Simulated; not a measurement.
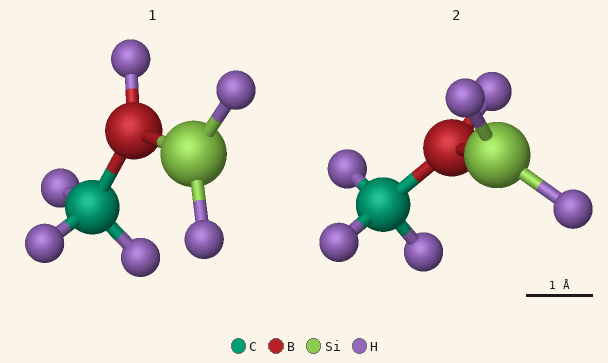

Two geometries of CH6BSi (charge +1), drawn at one scale. One is the start of a relaxation, the other its converged end. A ball-and-stick model, seen from a free direction.

Level of theory: RKS PBE0-D4/def2-TZVP. (force threshold 0.005 eV/Å; at most 200 steps)

Which of the two is the end point?

Answer. Structure 2 is the relaxed one. The energy falls by 8.20 kcal/mol in 18 accepted moves (19 points after the start). Largest force component: 1.2 eV/Å at the start, 0.0043 eV/Å at the end. The line search rejected the trial step at point 13 of the run, counted from 0. The atom that moves furthest after the best rigid fit is an H atom (1.19 Å). By element the largest moves are H 1.19 Å, B 0.34 Å, C 0.21 Å, Si 0.09 Å. Near-neighbour distances that change, for instance: B–H 1.174 → 1.204 Å, B–C 1.551 → 1.528 Å, B–Si 1.983 → 2.002 Å, C–H 1.095 → 1.109 Å. Among the angles between lasting bonds that change: Si–B–H 119.0° → 107.6°, B–C–H 111.6° → 102.5°, C–B–Si 120.1° → 128.9°. Among other motions, groups turn about B–Si by about 85°, B–C by about 40°.

Time and hardware: the PBE0-D4/def2-TZVP relaxation behind this (9 atoms in its input) took 41 s of wall time on 2 threads of Arm Neoverse V2. Launch command: `dft run in.yaml --threads 2 --pin off --events-out ev --progress --plain --max-ram 4352MiB`. The host was shared with other jobs. The program was a development build.
